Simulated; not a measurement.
## Molecular dynamics of GaSiNH₅O (part 2 of 2)

The same run, continued: GaSiNH₅O, multiplicity 2, SMILES [NH2][Ga][O][SiH3]; ROKS r2SCAN-d3bj/def2-SVP. The geometry comes from this level: PBE0-D4/def2-TZVP.

Geometry of the input (Å):
```
N  -0.1670  2.5316  -0.8171
Ga 0.7786  1.1751  -0.0132
O  -0.1388  -0.3671  0.0866
Si -0.0080  -1.8727  0.6964
H  0.3259  3.3515  -1.1357
H  -0.8764  2.2575  -1.4838
H  -0.2355  -2.8744  -0.3801
H  1.3425  -2.1147  1.2817
H  -1.0212  -2.0869  1.7652
```

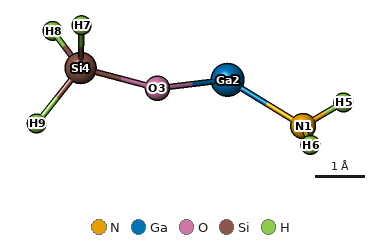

*The geometry at step 20 of the log (ball-and-stick view, seen at a tilt; atoms are numbered from 1 in the order of the input).*

**Trajectory as extended XYZ, continued**
```
9
Properties=species:S:1:pos:R:3:forces:R:3 step=9 time_fs=9.0 energy=-63860.36354 temperature=268.4
N    -0.1527    2.6082   -0.8219    0.4158  -0.8848   0.8969
Ga    0.7709    1.1838   -0.0251   -0.0794   0.6736  -0.2574
O    -0.0989   -0.3666    0.1050   -0.7508  -0.7770   0.5196
Si   -0.0207   -1.9236    0.7261   -0.0207  -0.1894  -1.0433
H     0.4662    3.2878   -1.2339    0.0657   0.4272  -0.3144
H    -0.9360    2.3773   -1.4195   -0.1603  -0.0241  -0.3194
H    -0.1640   -2.8863   -0.4453    0.1986   0.2709   0.2794
H     1.3647   -2.0421    1.2860   -0.2180  -0.2698   0.3078
H    -1.1407   -2.4596    1.6323    0.5490   0.7734  -0.0692
9
Properties=species:S:1:pos:R:3:forces:R:3 step=10 time_fs=10.0 energy=-63860.34530 temperature=249.7
N    -0.1485    2.6153   -0.8203   -0.4222  -1.3272   0.7113
Ga    0.7700    1.1852   -0.0266   -0.0886   0.6450  -0.2664
O    -0.0964   -0.3677    0.1080   -0.7586  -0.8409   0.5577
Si   -0.0215   -1.9294    0.7282   -0.0857  -0.1399  -1.1577
H     0.4601    3.2755   -1.2505    0.5036   0.8255  -0.5066
H    -0.9448    2.3966   -1.4270    0.2403   0.0105   0.0711
H    -0.1490   -2.8878   -0.4550    0.1866   0.3101   0.3519
H     1.3548   -2.0442    1.2971   -0.1389  -0.2795   0.3396
H    -1.1454   -2.4766    1.6276    0.5633   0.7964  -0.1010
9
Properties=species:S:1:pos:R:3:forces:R:3 step=11 time_fs=11.0 energy=-63860.34184 temperature=246.3
N    -0.1445    2.6215   -0.8181   -0.8059  -1.3100   0.3603
Ga    0.7691    1.1867   -0.0281   -0.0948   0.5912  -0.2697
O    -0.0943   -0.3694    0.1113   -0.7500  -0.8699   0.5825
Si   -0.0223   -1.9353    0.7299   -0.0718  -0.0262  -1.2453
H     0.4588    3.2712   -1.2720    0.5854   0.8160  -0.4545
H    -0.9513    2.4159   -1.4338    0.5315   0.0032   0.3788
H    -0.1321   -2.8863   -0.4613    0.1642   0.3015   0.3712
H     1.3437   -2.0490    1.3115   -0.0612  -0.2815   0.3616
H    -1.1446   -2.4859    1.6218    0.5026   0.7757  -0.0848
9
Properties=species:S:1:pos:R:3:forces:R:3 step=12 time_fs=12.0 energy=-63860.35827 temperature=262.9
N    -0.1412    2.6267   -0.8157   -0.6235  -0.8378  -0.1108
Ga    0.7681    1.1882   -0.0296   -0.0986   0.5157  -0.2667
O    -0.0926   -0.3715    0.1150   -0.7259  -0.8647   0.5939
Si   -0.0232   -1.9412    0.7312    0.0319   0.1494  -1.2971
H     0.4631    3.2746   -1.2978    0.3079   0.4137  -0.1190
H    -0.9527    2.4353   -1.4370    0.6058  -0.0591   0.5188
H    -0.1138   -2.8819   -0.4640    0.1342   0.2462   0.3357
H     1.3319   -2.0564    1.3294    0.0000  -0.2750   0.3676
H    -1.1390   -2.4878    1.6153    0.3681   0.7116  -0.0224
9
Properties=species:S:1:pos:R:3:forces:R:3 step=13 time_fs=13.0 energy=-63860.37582 temperature=281.4
N    -0.1382    2.6314   -0.8134   -0.0882  -0.1943  -0.5251
Ga    0.7672    1.1898   -0.0312   -0.1031   0.4243  -0.2577
O    -0.0914   -0.3742    0.1191   -0.6868  -0.8261   0.5919
Si   -0.0241   -1.9470    0.7320    0.2259   0.3768  -1.3062
H     0.4704    3.2820   -1.3247   -0.0932  -0.1144   0.3399
H    -0.9484    2.4541   -1.4352    0.4449  -0.1649   0.4752
H    -0.0941   -2.8752   -0.4636    0.0997   0.1492   0.2496
H     1.3202   -2.0665    1.3508    0.0328  -0.2594   0.3520
H    -1.1300   -2.4829    1.6086    0.1679   0.6088   0.0805
9
Properties=species:S:1:pos:R:3:forces:R:3 step=14 time_fs=14.0 energy=-63860.38161 temperature=288.2
N    -0.1353    2.6360   -0.8115    0.5282   0.3374  -0.7181
Ga    0.7663    1.1915   -0.0328   -0.1122   0.3230  -0.2433
O    -0.0906   -0.3773    0.1235   -0.6339  -0.7558   0.5765
Si   -0.0249   -1.9528    0.7323    0.4932   0.6361  -1.2662
H     0.4768    3.2884   -1.3483   -0.3876  -0.5124   0.7237
H    -0.9397    2.4713   -1.4288    0.0953  -0.2918   0.2824
H    -0.0735   -2.8670   -0.4607    0.0636   0.0208   0.1240
H     1.3087   -2.0791    1.3755    0.0319  -0.2349   0.3114
H    -1.1193   -2.4721    1.6026   -0.0784   0.4777   0.2096
9
Properties=species:S:1:pos:R:3:forces:R:3 step=15 time_fs=15.0 energy=-63860.38105 temperature=288.5
N    -0.1320    2.6408   -0.8100    1.0076   0.6073  -0.6583
Ga    0.7653    1.1932   -0.0344   -0.1285   0.2161  -0.2242
O    -0.0902   -0.3810    0.1282   -0.5682  -0.6571   0.5482
Si   -0.0255   -1.9582    0.7323    0.7926   0.8950  -1.1708
H     0.4794    3.2898   -1.3651   -0.4691  -0.6617   0.9137
H    -0.9302    2.4857   -1.4198   -0.3275  -0.4108   0.0282
H    -0.0522   -2.8586   -0.4567    0.0286  -0.1230  -0.0218
H     1.2976   -2.0939    1.4033   -0.0004  -0.2024   0.2459
H    -1.1093   -2.4568    1.5986   -0.3352   0.3365   0.3391
9
Properties=species:S:1:pos:R:3:forces:R:3 step=16 time_fs=16.0 energy=-63860.38660 temperature=295.0
N    -0.1281    2.6460   -0.8090    1.1505   0.5592  -0.4317
Ga    0.7643    1.1950   -0.0361   -0.1511   0.1055  -0.2006
O    -0.0901   -0.3850    0.1333   -0.4913  -0.5345   0.5077
Si   -0.0259   -1.9634    0.7318    1.0629   1.1108  -1.0145
H     0.4776    3.2849   -1.3731   -0.3179  -0.5391   0.8623
H    -0.9237    2.4962   -1.4105   -0.6429  -0.4871  -0.1542
H    -0.0307   -2.8514   -0.4528   -0.0037  -0.2602  -0.1599
H     1.2865   -2.1107    1.4334   -0.0549  -0.1635   0.1597
H    -1.1026   -2.4383    1.5979   -0.5517   0.2089   0.4311
9
Properties=species:S:1:pos:R:3:forces:R:3 step=17 time_fs=17.0 energy=-63860.40251 temperature=311.8
N    -0.1234    2.6516   -0.8083    0.8166   0.1953  -0.1490
Ga    0.7633    1.1967   -0.0378   -0.1764  -0.0081  -0.1725
O    -0.0903   -0.3893    0.1387   -0.4057  -0.3934   0.4558
Si   -0.0258   -1.9682    0.7310    1.2389   1.2417  -0.7969
H     0.4728    3.2748   -1.3728    0.0398  -0.1732   0.5687
H    -0.9235    2.5021   -1.4027   -0.6861  -0.4915  -0.1535
H    -0.0092   -2.8467   -0.4505   -0.0335  -0.3666  -0.2592
H     1.2748   -2.1290    1.4650   -0.1181  -0.1204   0.0602
H    -1.1011   -2.4178    1.6013   -0.6754   0.1161   0.4466
9
Properties=species:S:1:pos:R:3:forces:R:3 step=18 time_fs=18.0 energy=-63860.41814 temperature=328.3
N    -0.1180    2.6574   -0.8077    0.0746  -0.3837   0.1183
Ga    0.7623    1.1985   -0.0396   -0.1994  -0.1235  -0.1401
O    -0.0908   -0.3939    0.1444   -0.3138  -0.2395   0.3939
Si   -0.0254   -1.9726    0.7299    1.2771   1.2626  -0.5309
H     0.4683    3.2630   -1.3671    0.5075   0.3312   0.1074
H    -0.9298    2.5032   -1.3963   -0.4328  -0.4170   0.0262
H     0.0119   -2.8456   -0.4507   -0.0624  -0.4214  -0.2935
H     1.2620   -2.1485    1.4972   -0.1764  -0.0755  -0.0436
H    -1.1061   -2.3961    1.6090   -0.6745   0.0668   0.3623
9
Properties=species:S:1:pos:R:3:forces:R:3 step=19 time_fs=19.0 energy=-63860.42502 temperature=336.7
N    -0.1127    2.6629   -0.8071   -0.7294  -0.9293   0.2880
Ga    0.7612    1.2003   -0.0413   -0.2151  -0.2394  -0.1038
O    -0.0915   -0.3986    0.1503   -0.2184  -0.0787   0.3238
Si   -0.0245   -1.9765    0.7286    1.1734   1.1759  -0.2450
H     0.4687    3.2545   -1.3604    0.8740   0.7501  -0.3201
H    -0.9402    2.5004   -1.3897   -0.0209  -0.2855   0.2661
H     0.0325   -2.8484   -0.4537   -0.0926  -0.4147  -0.2516
H     1.2475   -2.1687    1.5289   -0.2180  -0.0312  -0.1424
H    -1.1176   -2.3738    1.6202   -0.5532   0.0529   0.1850
9
Properties=species:S:1:pos:R:3:forces:R:3 step=20 time_fs=20.0 energy=-63860.43238 temperature=345.1
N    -0.1078    2.6677   -0.8062   -1.1553  -1.1432   0.2422
Ga    0.7601    1.2020   -0.0431   -0.2199  -0.3539  -0.0644
O    -0.0923   -0.4034    0.1564   -0.1218   0.0840   0.2476
Si   -0.0232   -1.9801    0.7273    0.9599   1.0095   0.0248
H     0.4774    3.2531   -1.3567    0.8881   0.8244  -0.4607
H    -0.9508    2.4948   -1.3805    0.3581  -0.1354   0.4310
H     0.0521   -2.8552   -0.4591   -0.1251  -0.3510  -0.1426
H     1.2310   -2.1892    1.5594   -0.2343   0.0101  -0.2274
H    -1.1343   -2.3511    1.6331   -0.3497   0.0554  -0.0505
9
Properties=species:S:1:pos:R:3:forces:R:3 step=21 time_fs=21.0 energy=-63860.44285 temperature=355.2
N    -0.1038    2.6717   -0.8051   -1.0044  -0.9354  -0.0120
Ga    0.7590    1.2036   -0.0448   -0.2132  -0.4644  -0.0228
O    -0.0931   -0.4081    0.1627   -0.0260   0.2455   0.1672
Si   -0.0216   -1.9833    0.7259    0.6848   0.8033   0.2482
H     0.4946    3.2596   -1.3575    0.4912   0.5001  -0.2450
H    -0.9580    2.4879   -1.3672    0.5638  -0.0037   0.4453
H     0.0706   -2.8654   -0.4658   -0.1591  -0.2467   0.0083
H     1.2122   -2.2096    1.5876   -0.2207   0.0465  -0.2918
H    -1.1544   -2.3277    1.6455   -0.1165   0.0547  -0.2974
9
Properties=species:S:1:pos:R:3:forces:R:3 step=22 time_fs=22.0 energy=-63860.43854 temperature=349.8
N    -0.1004    2.6751   -0.8041   -0.4267  -0.4998  -0.2750
Ga    0.7579    1.2052   -0.0466   -0.1974  -0.5680   0.0199
O    -0.0940   -0.4127    0.1690    0.0681   0.4047   0.0843
Si   -0.0198   -1.9862    0.7246    0.3917   0.5952   0.4100
H     0.5166    3.2709   -1.3606   -0.1036  -0.0074   0.1382
H    -0.9599    2.4810   -1.3497    0.5358   0.0844   0.2990
H     0.0876   -2.8779   -0.4725   -0.1921  -0.1242   0.1690
H     1.1912   -2.2296    1.6130   -0.1758   0.0763  -0.3303
H    -1.1757   -2.3039    1.6551    0.1000   0.0388  -0.5152
9
Properties=species:S:1:pos:R:3:forces:R:3 step=23 time_fs=23.0 energy=-63860.41098 temperature=320.5
N    -0.0973    2.6782   -0.8033    0.2927  -0.0930  -0.3490
Ga    0.7567    1.2068   -0.0484   -0.1764  -0.6632   0.0632
O    -0.0948   -0.4170    0.1754    0.1597   0.5613   0.0004
Si   -0.0178   -1.9889    0.7235    0.1112   0.4132   0.5092
H     0.5375    3.2821   -1.3624   -0.6238  -0.4356   0.4532
H    -0.9566    2.4748   -1.3293    0.2900   0.1202   0.0311
H     0.1027   -2.8917   -0.4776   -0.2206  -0.0050   0.3101
H     1.1686   -2.2488    1.6353   -0.1020   0.0985  -0.3404
H    -1.1959   -2.2797    1.6598    0.2691   0.0035  -0.6779
9
Properties=species:S:1:pos:R:3:forces:R:3 step=24 time_fs=24.0 energy=-63860.37478 temperature=282.0
N    -0.0941    2.6812   -0.8026    0.8946   0.1253  -0.1881
Ga    0.7555    1.2082   -0.0501   -0.1532  -0.7509   0.1066
O    -0.0956   -0.4210    0.1818    0.2486   0.7144  -0.0831
Si   -0.0158   -1.9915    0.7226   -0.1375   0.2750   0.5537
H     0.5525    3.2891   -1.3598   -0.9063  -0.6376   0.5729
H    -0.9505    2.4699   -1.3085   -0.0743   0.1163  -0.2769
H     0.1157   -2.9054   -0.4797   -0.2415   0.0942   0.4103
H     1.1451   -2.2671    1.6543   -0.0049   0.1129  -0.3223
H    -1.2136   -2.2554    1.6580    0.3746  -0.0496  -0.7731
9
Properties=species:S:1:pos:R:3:forces:R:3 step=25 time_fs=25.0 energy=-63860.35007 temperature=255.1
N    -0.0902    2.6843   -0.8022    1.1411   0.0725   0.1324
Ga    0.7543    1.2095   -0.0519   -0.1290  -0.8338   0.1498
O    -0.0962   -0.4245    0.1882    0.3341   0.8617  -0.1647
Si   -0.0138   -1.9939    0.7218   -0.3408   0.1898   0.5550
H     0.5588    3.2901   -1.3517   -0.8888  -0.5646   0.4609
H    -0.9451    2.4660   -1.2905   -0.3808   0.1091  -0.5129
H     0.1264   -2.9183   -0.4779   -0.2521   0.1623   0.4570
H     1.1214   -2.2843    1.6703    0.1065   0.1200  -0.2797
H    -1.2277   -2.2317    1.6487    0.4099  -0.1169  -0.7978
9
Properties=species:S:1:pos:R:3:forces:R:3 step=26 time_fs=26.0 energy=-63860.34175 temperature=244.7
N    -0.0855    2.6874   -0.8016    0.8546  -0.2867   0.5108
Ga    0.7530    1.2107   -0.0536   -0.1031  -0.9142   0.1919
O    -0.0966   -0.4276    0.1944    0.4154   0.9992  -0.2426
Si   -0.0119   -1.9963    0.7212   -0.4860   0.1602   0.5259
H     0.5566    3.2856   -1.3393   -0.5684  -0.2216   0.1266
H    -0.9434    2.4632   -1.2773   -0.4549   0.1416  -0.5840
H     0.1346   -2.9296   -0.4716   -0.2507   0.1931   0.4452
H     1.0988   -2.3003    1.6835    0.2197   0.1221  -0.2201
H    -1.2379   -2.2090    1.6319    0.3733  -0.1937  -0.7537
9
Properties=species:S:1:pos:R:3:forces:R:3 step=27 time_fs=27.0 energy=-63860.33478 temperature=236.1
N    -0.0802    2.6903   -0.8007    0.0815  -0.8779   0.8652
Ga    0.7518    1.2118   -0.0553   -0.0734  -0.9927   0.2315
O    -0.0967   -0.4300    0.2005    0.4916   1.1214  -0.3148
Si   -0.0103   -1.9987    0.7208   -0.5608   0.1841   0.4797
H     0.5490    3.2790   -1.3256   -0.0327   0.3072  -0.3537
H    -0.9460    2.4618   -1.2698   -0.2569   0.2262  -0.4836
H     0.1405   -2.9391   -0.4612   -0.2364   0.1845   0.3755
H     1.0783   -2.3152    1.6947    0.3206   0.1225  -0.1541
H    -1.2445   -2.1882    1.6078    0.2666  -0.2753  -0.6458
9
Properties=species:S:1:pos:R:3:forces:R:3 step=28 time_fs=28.0 energy=-63860.31874 temperature=219.6
N    -0.0749    2.6927   -0.7992   -0.8022  -1.4339   1.0765
Ga    0.7505    1.2128   -0.0570   -0.0370  -1.0687   0.2678
O    -0.0965   -0.4318    0.2065    0.5611   1.2210  -0.3784
Si   -0.0088   -2.0010    0.7206   -0.5572   0.2547   0.4306
H     0.5410    3.2754   -1.3153    0.4693   0.7902  -0.7778
H    -0.9511    2.4625   -1.2668    0.0835   0.3295  -0.2943
H     0.1441   -2.9468   -0.4471   -0.2089   0.1386   0.2540
H     1.0609   -2.3289    1.7044    0.3946   0.1250  -0.0943
H    -1.2485   -2.1700    1.5775    0.0969  -0.3565  -0.4841
9
Properties=species:S:1:pos:R:3:forces:R:3 step=29 time_fs=29.0 energy=-63860.30923 temperature=209.9
N    -0.0701    2.6940   -0.7969   -1.2835  -1.5868   0.9748
Ga    0.7493    1.2136   -0.0586    0.0088  -1.1417   0.3005
O    -0.0960   -0.4328    0.2122    0.6224   1.2906  -0.4306
Si   -0.0074   -2.0032    0.7205   -0.4796   0.3599   0.3925
H     0.5376    3.2793   -1.3124    0.6099   0.9122  -0.8737
H    -0.9553    2.4664   -1.2667    0.3789   0.4012  -0.1188
H     0.1457   -2.9532   -0.4306   -0.1693   0.0625   0.0932
H     1.0472   -2.3415    1.7131    0.4302   0.1336  -0.0518
H    -1.2517   -2.1553    1.5426   -0.1178  -0.4315  -0.2861
9
Properties=species:S:1:pos:R:3:forces:R:3 step=30 time_fs=30.0 energy=-63860.31568 temperature=215.5
N    -0.0662    2.6943   -0.7940   -1.1454  -1.1973   0.5342
Ga    0.7480    1.2142   -0.0602    0.0648  -1.2100   0.3301
O    -0.0952   -0.4330    0.2176    0.6731   1.3233  -0.4684
Si   -0.0063   -2.0053    0.7206   -0.3517   0.4817   0.3774
H     0.5400    3.2920   -1.3180    0.2981   0.5654  -0.5525
H    -0.9560    2.4741   -1.2677    0.5028   0.4096  -0.0207
H     0.1457   -2.9590   -0.4132   -0.1199  -0.0297  -0.0867
H     1.0377   -2.3527    1.7214    0.4218   0.1508  -0.0341
H    -1.2559   -2.1447    1.5050   -0.3437  -0.4937  -0.0793
```

**Summary**

```csv
quantity,value
outcome,finished
mean temperature over the second half,287 K
trajectory,"30 steps, 30 fs"
ensemble,nve
temperature in the input,500 K
time step,1 fs
potential energy (last step),−63860.3157 eV
mean-field energy (last step),−63860.2713 eV
dispersion energy (last step),−0.0443 eV
⟨S²⟩ (last step),0.750
SCF solution under orbital rotations (last step),stable
largest force (length of the vector) (last step),1.741 eV/Å
dipole moment (last step),2.43 D
hardware,"4 threads of Arm Neoverse V2, 23 GiB of memory available, shared host"
wall time,87 s (CPU time 5.6 min)
peak memory,0.44 GiB
```

**Remarks**

The program warns: the dispersion correction has no parameters fitted for this combination and takes those fitted for r2SCAN with other terms. So short a trajectory is not equilibrated.
